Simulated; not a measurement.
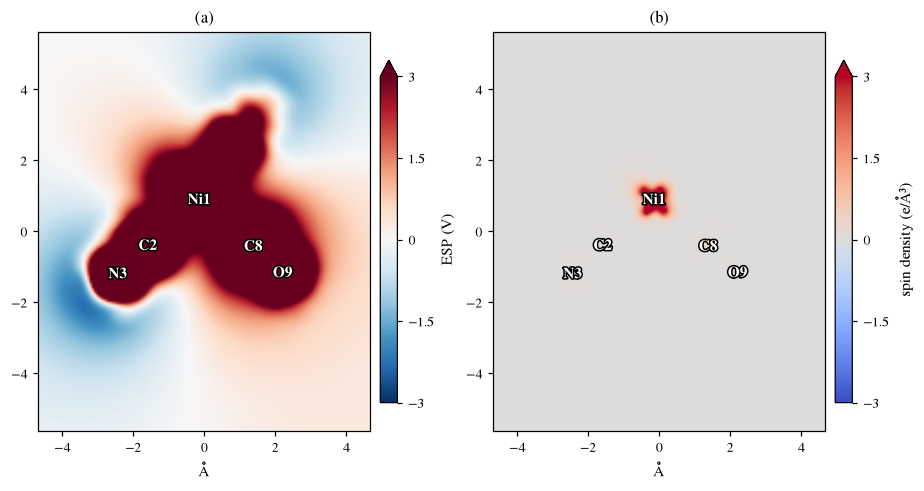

Figure 1: C4N2NiO2 (cis-Ni(CN)2(CO)2) (triplet). (a) electrostatic potential; (b) spin density on the plane of atoms C2, Ni1 and C8.

Geometry: PBE0-D4/def2-SVP.

These are results of UKS PBE0-D4/def2-TZVP, not measurements.

```csv
atom,x (Å),y (Å),z (Å)
Ni,0.3613,0.3615,-0.0029
C,1.6228,-0.3533,-1.2892
N,2.3555,-0.8169,-2.0654
C,-0.3438,1.6331,1.2788
N,-0.8015,2.3718,2.0527
C,-1.3051,0.1543,-1.1128
O,-2.2059,0.1367,-1.7815
C,0.1642,-1.2959,1.1221
O,0.1526,-2.1913,1.7982
```

Interpret the plot.

Answer.
- The plane passes through Ni, C, N and O nuclei.
- The unpaired spin (2 electrons) lies mostly on Ni1 (about 1.7), C6 (about 0.1) and C8 (about 0.1), in electrons by Hirshfeld's partition.
- Outside the dense part of the molecule the potential is most negative (−2.3 V) near N3.

Cost: the PBE0-D4/def2-TZVP single point behind this (9 atoms in its input) took 37 s of wall time on 4 threads of Arm Neoverse N1. The host was shared with other jobs. The program was a development build.
